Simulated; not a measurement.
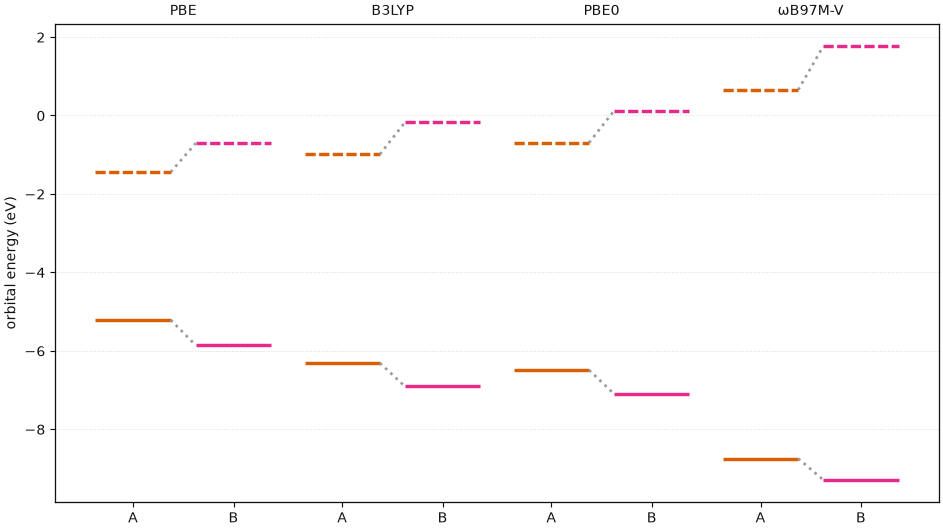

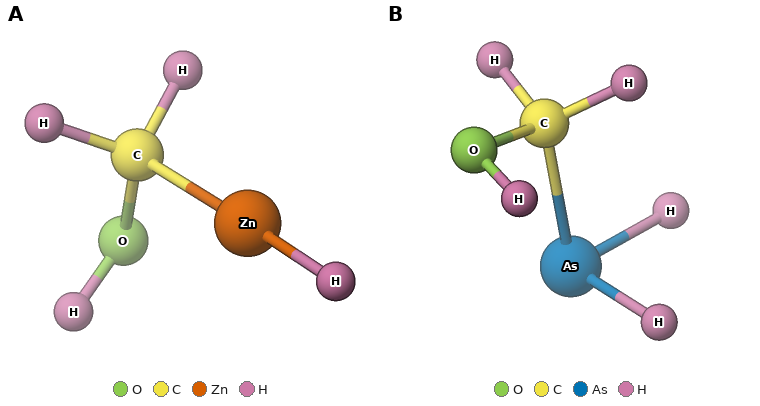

One change: A, CH₄OZn (SMILES O[CH2][ZnH]), becomes B, CH₅AsO (SMILES OC[AsH2]). ZnH on C is replaced by AsH₂. HOMO (solid) and LUMO (dashed) computed in def2-TZVPP at PBE0-D4/def2-TZVP geometries, both minima by their frequencies, gas phase. Empty levels above zero depend strongly on the basis.

Q: What does the change do to HOMO and LUMO?

A: PBE: the HOMO falls by 0.65 eV, the LUMO rises by 0.74 eV, and the separation goes from 3.77 to 5.16 eV. B3LYP: the HOMO falls by 0.60 eV, the LUMO rises by 0.82 eV, and the separation goes from 5.32 to 6.74 eV. PBE0: the HOMO falls by 0.61 eV, the LUMO rises by 0.82 eV, and the separation goes from 5.80 to 7.23 eV. ωB97M-V: the HOMO falls by 0.55 eV, the LUMO rises by 1.11 eV, and the separation goes from 9.40 to 11.06 eV.

Q: Do the functionals agree on the effect?

A: They agree on the direction for both levels; the HOMO shift lies between −0.65 and −0.55 eV and the LUMO shift between 0.74 and 1.11 eV, while the separations themselves differ by up to 5.9 eV between functionals.
